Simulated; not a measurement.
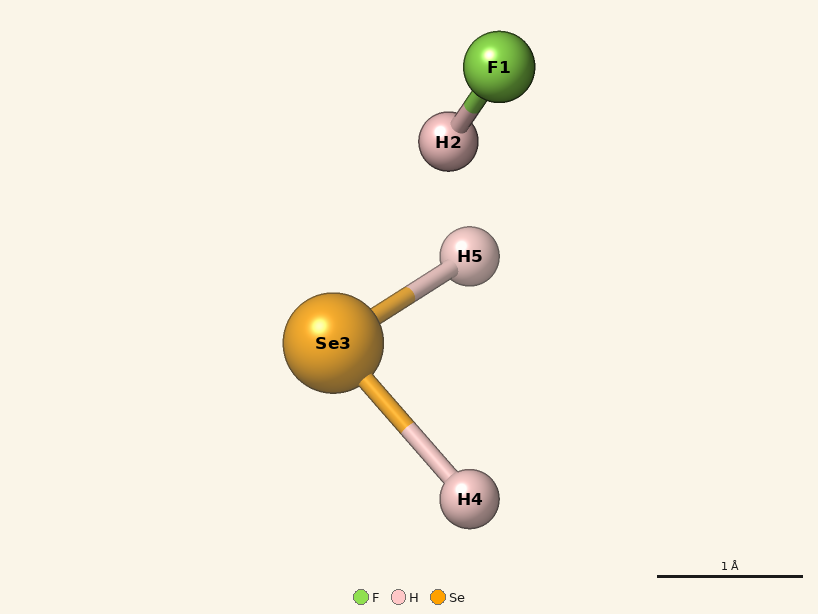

Simulated data, not a measurement (program: the program).

Orthographic view. Distant atoms are faded towards the background colour. Geometry: a pair of rigid molecules at a changed separation.

List all interatomic distances (Å) as a matrix.

```
atom    F1    H2   Se3    H4    H5
  F1  0.00                        
  H2  0.93  0.00                  
 Se3  3.40  2.46  0.00            
  H4  3.75  2.93  1.47  0.00      
  H5  3.75  2.93  1.47  2.10  0.00
```

Time and hardware: the PBE-D4/def2-TZVPPD run behind this (5 atoms in its input) took 0.9 s on 2 threads of Intel Xeon Platinum 8488C. The host was shared, so the time is rough. The program was a development build.
